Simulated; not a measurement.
A series of calculations on Si$_{2}$H$_{5}$SeF

**1. Relaxation**

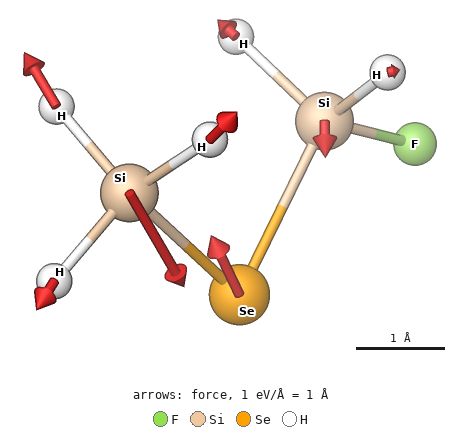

Starting geometry of Si2H5SeF with the computed forces as red arrows. The picture is a ball-and-stick view, seen from a free direction.

The run was meant to prepare an end point of a later path (torsion) calculation, from a guessed geometry; whether the relaxed structure still is that end point isn't judged here.

Method: RKS PBE0/def2-SVP.

Input file:
```yaml
crystal:
  periodic: [false, false, false]
  atoms:
    - { symbol: F, position_ang: [-1.8317, 2.5268, 0.4234] }
    - { symbol: Si, position_ang: [-0.6399, 1.4452, 0.2294] }
    - { symbol: Se, position_ang: [-1.5606, -0.6234, -0.1148] }
    - { symbol: Si, position_ang: [0.6347, -1.5191, -0.2518] }
    - { symbol: H, position_ang: [0.1941, 1.81, -0.9452] }
    - { symbol: H, position_ang: [0.1944, 1.453, 1.4424] }
    - { symbol: H, position_ang: [1.3167, -1.2866, 1.0098] }
    - { symbol: H, position_ang: [1.326, -0.8916, -1.3723] }
    - { symbol: H, position_ang: [0.455, -2.9606, -0.4379] }
basis:
  gaussian: { orbitals: def2-SVP }
hamiltonian:
  xc: pbe0
relax:
  f_tol: 0.015
  max_steps: 40
output:
  orbitals: {}
```

Launched with:
```bash
dft run input.yaml --threads 2 --pin off --max-ram 3072MiB --backend cpu --events-out ev --progress --plain --runs-dir out
```

### What follows when this structure is relaxed?

It isn't relaxed: the largest force vector, on Si4, is 1.57 eV/Å. The final displacements have little in common with the starting forces (cosine between the two patterns 0.24). After 5 geometry steps the energy has fallen by 0.102 eV. Largest force component: 1.6 eV/Å at the start, 0.0052 eV/Å at the end. The largest move after the best rigid fit is that of H5, 0.16 Å. Largest moves by element: H 0.16 Å, Se 0.12 Å, F 0.11 Å, Si 0.06 Å. Near-neighbour distances that change, for instance: Se3–Si4 2.375 → 2.291 Å, Si4–H7 1.453 → 1.493 Å, Si4–H8 1.458 → 1.493 Å, Si2–Se3 2.290 → 2.274 Å. Bond angles that change, for instance: Si2–Se3–Si4 88.7° → 94.9°, H7–Si4–H8 112.1° → 108.7°, F1–Si2–Se3 109.0° → 106.4°. Cost: 15 s on 2 threads of Arm Neoverse V2, on a shared host, peak memory 0.25 GiB.

**2. Relaxation**

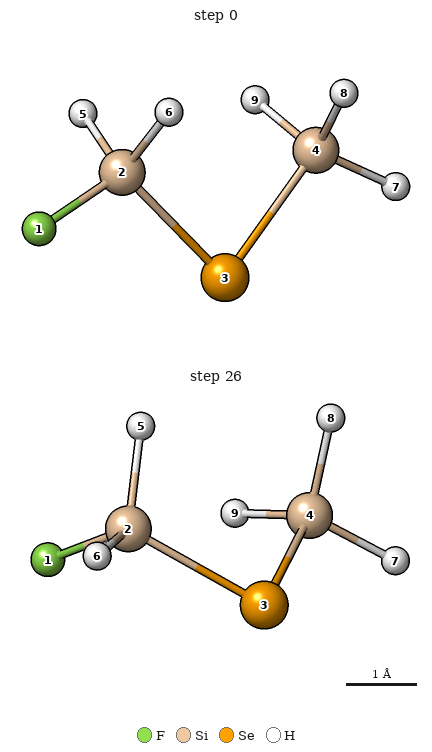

The structure of Si$_{2}$H$_{5}$SeF before (top) and after (bottom) a relaxation, at one scale.

The picture is a ball-and-stick view, seen at a tilt.

The run was meant to prepare an end point of a later path (torsion) calculation, from a guessed geometry; whether the relaxed structure still is that end point isn't judged here.

The calculation used RKS PBE0/def2-SVP.

The input:
```yaml
crystal:
  periodic: [false, false, false]
  atoms:
    - { symbol: F, position_ang: [-1.8317, 2.5268, 0.4234] }
    - { symbol: Si, position_ang: [-0.6399, 1.4452, 0.2294] }
    - { symbol: Se, position_ang: [-1.5606, -0.6234, -0.1148] }
    - { symbol: Si, position_ang: [0.6347, -1.5191, -0.2518] }
    - { symbol: H, position_ang: [0.1941, 1.81, -0.9452] }
    - { symbol: H, position_ang: [0.1944, 1.453, 1.4424] }
    - { symbol: H, position_ang: [0.54486, -2.94521, -0.51439] }
    - { symbol: H, position_ang: [1.33386, -1.23459, 0.99616] }
    - { symbol: H, position_ang: [1.25169, -0.86005, -1.40498] }
basis:
  gaussian: { orbitals: def2-SVP }
hamiltonian:
  xc: pbe0
relax:
  f_tol: 0.015
  max_steps: 40
```

Command:
```bash
dft run input.yaml --threads 2 --pin off --max-ram 3072MiB --backend cpu --events-out ev --progress --plain --runs-dir out
```

### Describe what moved and what it gained.

H6 moves most after the best rigid fit: 1.70 Å. By element the largest moves are H 1.70 Å, F 1.59 Å, Se 1.09 Å, Si 0.30 Å. Among the contacts that change: Se3–Si4 2.375 → 2.296 Å, Si4–H7 1.453 → 1.490 Å, Si4–H8 1.458 → 1.492 Å, Si2–Se3 2.290 → 2.263 Å. Among the angles between lasting bonds that change: Si2–Se3–Si4 88.7° → 96.0°, Se3–Si4–H9 105.4° → 110.7°, Se3–Si2–H6 110.9° → 106.6°. Among other motions, groups turn about Si2–Se3 by about 105°. Over 25 accepted moves (26 points after the start) the energy falls by 19.5 kJ/mol. The largest force component goes from 1.4 to 0.011 eV/Å. The line search rejected the trial step at point 11 of the run, counted from 0. The forces were under the threshold at step 23 (counted from 0), but the run went on from there. The run took 68 s on 2 threads of Arm Neoverse V2, with other jobs on the host, peak memory 0.25 GiB.

**3. Path**

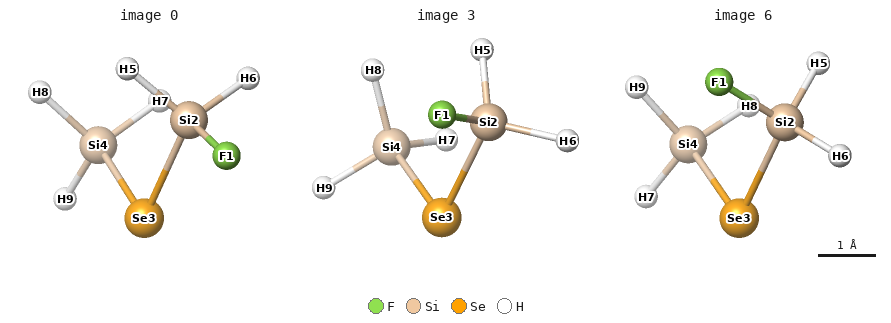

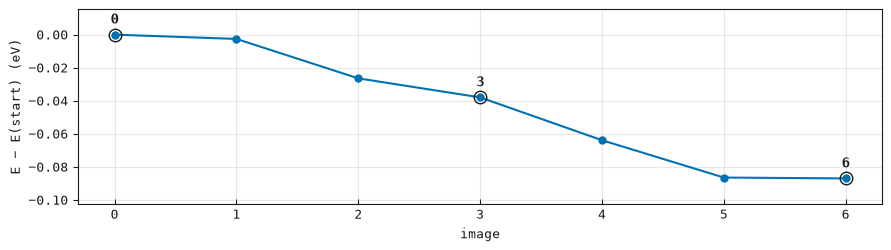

A nudged-elastic-band calculation for Si₂H₅SeF. Images are numbered from 0 (start) to 6 (end). A ball-and-stick model, seen from a free direction.

Method: RKS PBE0/def2-SVP. Set-up: 5 movable images; climbing image; force threshold 0.05 eV/Å; iteration limit 60; starting path by image-dependent pair potential.

Q: Describe the mechanism and the energy profile.

A: The motion is a rotation about the Se3–Si4 bond by about 125°, with a turn of about 100° about Si2–Se3. No bond forms or breaks between the ends. No barrier shows: the energy is highest at the start, and the end lies 0.087 eV below the start. The band converged in 18 iterations. The largest component of the band force went from 1 to 0.049 eV/Å.

Cost: 3.3 min on 2 threads of Arm Neoverse V2, on a shared host, peak memory 0.25 GiB.
